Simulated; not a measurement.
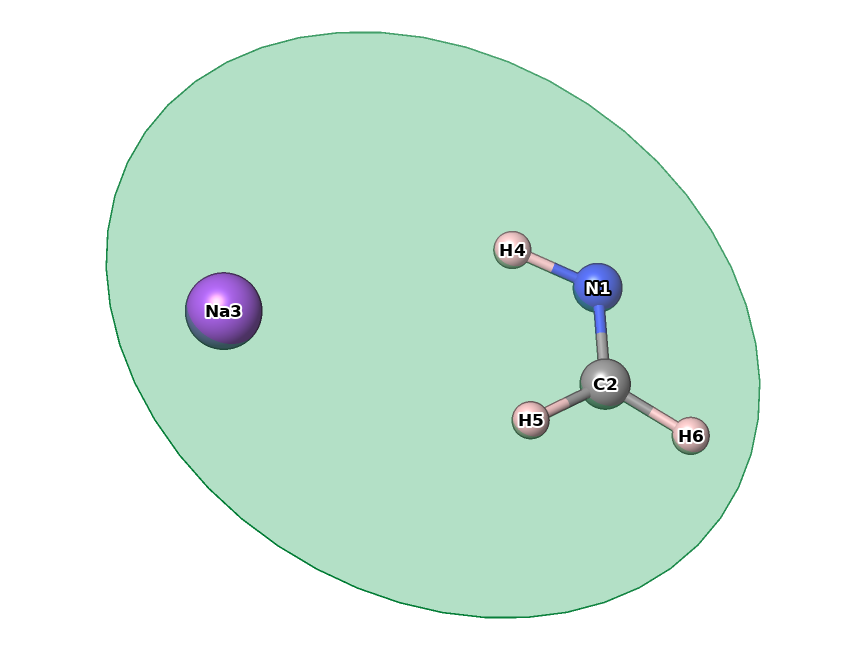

A disc through the centre of mass is drawn in. Distant atoms are faded towards the background colour. The species has charge −1 and is a spin singlet. The geometry was computed by an optimisation with PBE0-D4/def2-TZVPD. No frequency run is at hand to confirm it as a minimum.

Is the plane of the disc a mirror plane of the structure?

Answer. Yes. The reflection leaves N1, C2, Na3, H4, H5, H6 in place. The point group is Cs.

Cost: the PBE0-D4/def2-TZVPD run behind this (6 atoms in its input) took 22 s of wall time on 2 threads of Arm Neoverse V2. The host was shared, and the program was a development build.
